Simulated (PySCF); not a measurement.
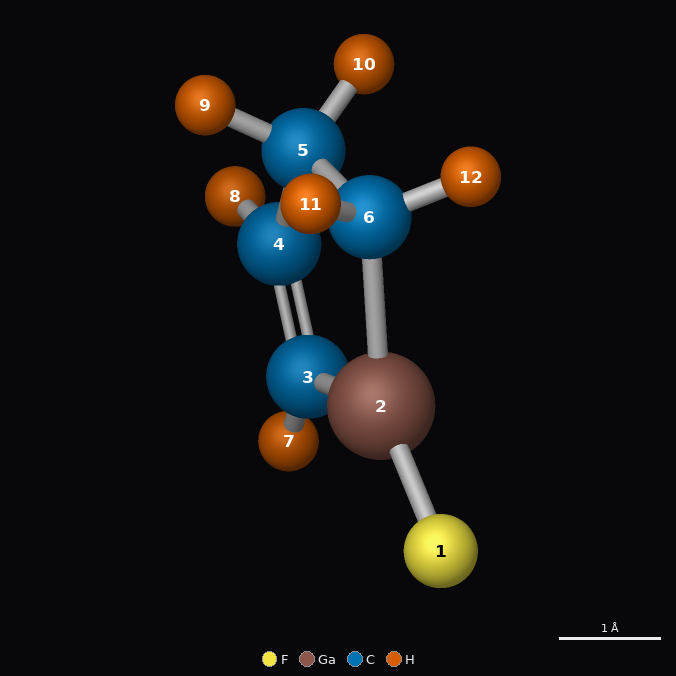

The atoms are numbered. Computed geometry: PBE0-D3(BJ)/def2-SVP optimisation. No frequency run is at hand to confirm it as a minimum.

What are the angles F1–Ga2–C6, Ga2–C6–C5, Ga2–C6–H12, C3–Ga2–C6, C3–C4–C5, C3–C4–H8, C4–C3–H7, C4–C5–C6, C4–C5–H9, C4–C5–H10, C6–C5–H9, C6–C5–H10?

```csv
angle,degrees
F1–Ga2–C6,131.3
Ga2–C6–C5,101.2
Ga2–C6–H12,110.4
C3–Ga2–C6,96.5
C3–C4–C5,123.4
C3–C4–H8,121.4
C4–C3–H7,121.2
C4–C5–C6,114.6
C4–C5–H9,107.4
C4–C5–H10,107.8
C6–C5–H9,110.8
C6–C5–H10,111.3
```

Time and hardware: the PBE0-D3(BJ)/def2-SVP geometry optimisation behind this (12 atoms in its input) needed 60 s of wall time on one thread of Arm Neoverse V1, with a peak memory of 0.51 GiB. The host was shared with other jobs.
